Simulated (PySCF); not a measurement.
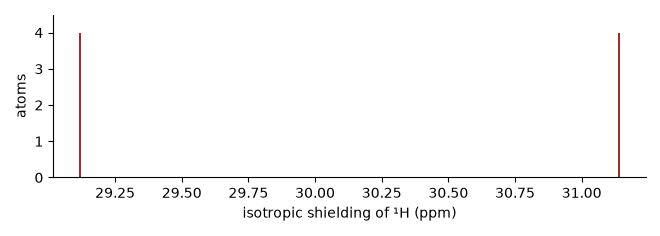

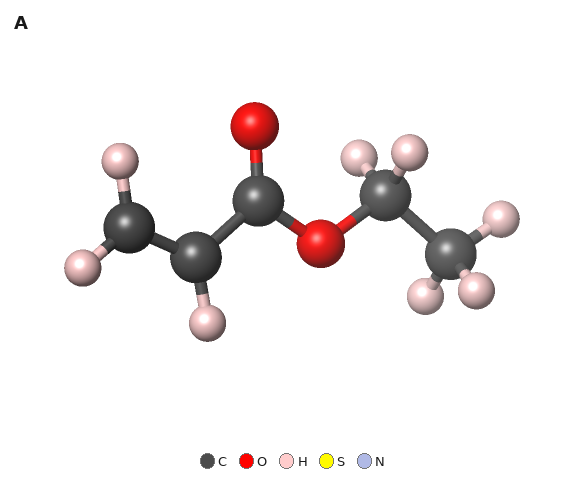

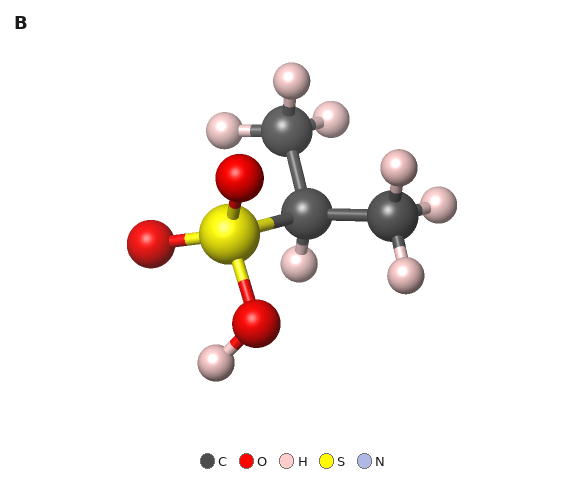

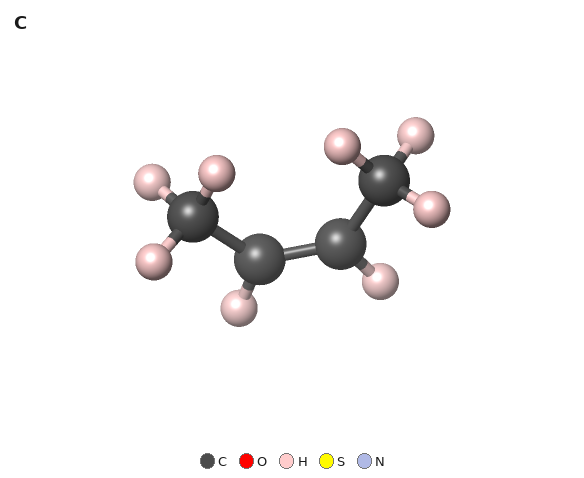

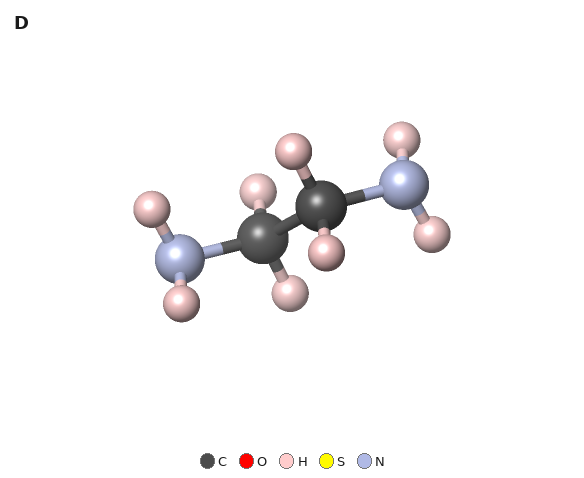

The sticks are computed shieldings of one of the molecules, for one fixed geometry (PBE0-D3(BJ)/def2-TZVP) with near-equal lines merged to their mean. Low shielding means a high chemical shift. Method: GIAO PBE0/pcSseg-2 NMR shielding, non-relativistic, gas phase (PySCF 2.14.0).

### Which molecule gives this pattern?

D, `NCCN`. Its 8 H atoms give lines at 29.12 (4 atoms), 31.14 (4 atoms) ppm.

Time and hardware: 4 timed runs behind this (PBE0/pcSseg-2 NMR shielding; inputs of 12 to 15 atoms) took 21 to 80 s of wall time each, on one thread of Arm Neoverse V1 or Arm Neoverse V2. The hosts were shared, so the times are rough.
